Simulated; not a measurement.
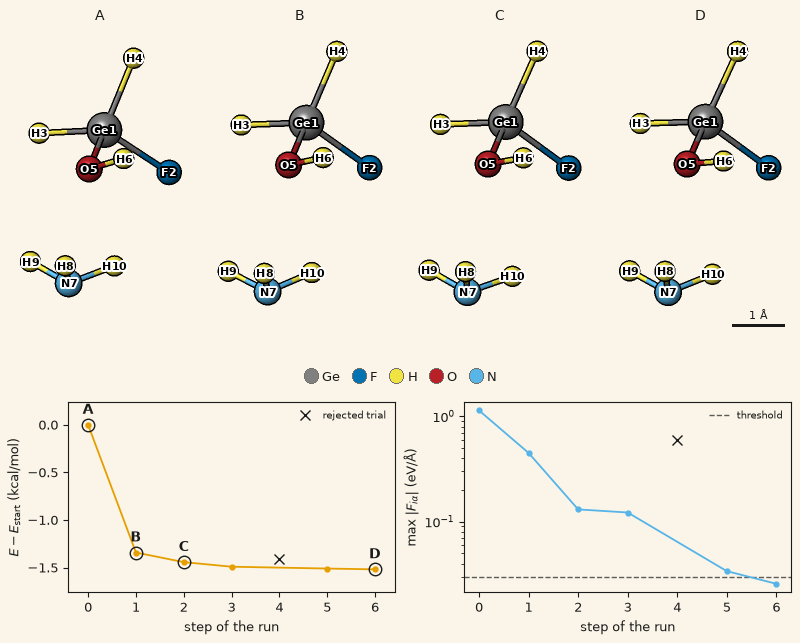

Frames of a relaxation of GeNH6OF, marked on the history of the run. A ball-and-stick model, seen from a free direction.

The run was meant to prepare an end point of a later path (reaction) calculation, from a guessed geometry; whether the relaxed structure still is that end point isn't judged here.

Computed with RKS PBE0/def2-SVP. Settings: no spin polarisation; force threshold 0.03 eV/Å; at most 50 steps.

Describe the path.

The energy falls by 1.52 kcal/mol in 5 accepted moves (6 points after the start). Largest force component: 1.1 eV/Å at the start, 0.026 eV/Å at the end. The line search rejected the trial step at point 4 of the run, counted from 0. H3 moves most after the best rigid fit: 0.19 Å. Largest moves by element: H 0.19 Å, N 0.17 Å, Ge 0.17 Å, O 0.11 Å, F 0.09 Å. Among the contacts that change: Ge1–F2 1.714 → 1.747 Å, N7–H10 1.035 → 1.019 Å, Ge1–O5 1.770 → 1.766 Å. Among the angles between lasting bonds that change: H3–Ge1–O5 109.1° → 106.9°, H4–Ge1–O5 109.0° → 111.2°. From step 0 to 1: H9 moves most (0.19 Å), energy −1.34 kcal/mol. From step 1 to 2: H10 moves most (0.08 Å), energy −0.10 kcal/mol. From step 2 to 6: H6 moves most (0.07 Å), energy −0.08 kcal/mol.

```tsv
step	E − E(0), kcal/mol	largest force component, eV/Å	note
0	0.00	1.1377	
1	-1.34	0.4493	
2	-1.44	0.1307	
3	-1.49	0.1222	
4	-1.41	0.5994	rejected
5	-1.51	0.0339	
6	-1.52	0.0257
```

Timing: the PBE0/def2-SVP relaxation behind this (10 atoms in its input) took 22 s (wall time) on 2 threads of Arm Neoverse V2, with a peak memory of 0.23 GiB. Command: `dft run input.yaml --threads 2 --pin off --max-ram 3072MiB --backend cpu --events-out ev --progress --plain --runs-dir out`. The host was shared with other jobs. The program was a development build.
